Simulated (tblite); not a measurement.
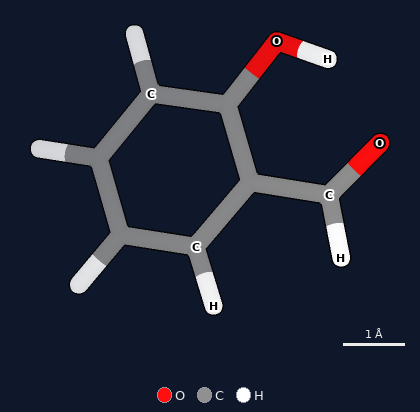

The structure (stick view, seen at a tilt).

# Run report: C₇H₆O₂, nudged elastic band

C₇H₆O₂, SMILES O=Cc1ccccc1O, computed with GFN2-xTB climbing-image nudged elastic band, gas phase (tblite 0.8.0).

Input file:
```
{"job": {"xc": "GFN2-xTB", "basis": "xTB", "kind": "neb"}, "charge": 0, "multiplicity": 1}
O     -3.018688     0.092180     0.109365
C     -2.104311    -0.628544    -0.253099
C     -0.697754    -0.311276    -0.134815
C      0.277008    -1.211949    -0.583977
C      1.613949    -0.915262    -0.471671
C      2.004915     0.296837     0.095254
C      1.069181     1.200969     0.544044
C     -0.296047     0.916638     0.439376
O     -1.177704     1.810873     0.883709
H     -2.320110    -1.609398    -0.712809
H     -0.044476    -2.146303    -1.021356
H      2.359537    -1.613509    -0.818777
H      3.055473     0.530113     0.183728
H      1.360775     2.141604     0.983615
H     -2.086162     1.455016     0.735501
```

The first line tells a small driver script what to run in tblite; the rest is the geometry in Å.

Run on 1 CPU thread, shared host.

Run as:
```bash
OMP_NUM_THREADS=1 python <driver script> task.json out
```

What the program printed:
```
image   E - E0 / eV
  0       0.0000
  1       0.1290
  2       0.4214
  3       0.5598
  4       0.4721
  5       0.3407
  6       0.3128
```

Summary:

```csv
quantity,value
outcome,converged
forward barrier,0.560 eV
wall time,0.78 s
peak memory,0.2 GiB
```

Hardware: one thread of Intel Xeon 6975P-C. The machine was shared with other jobs.
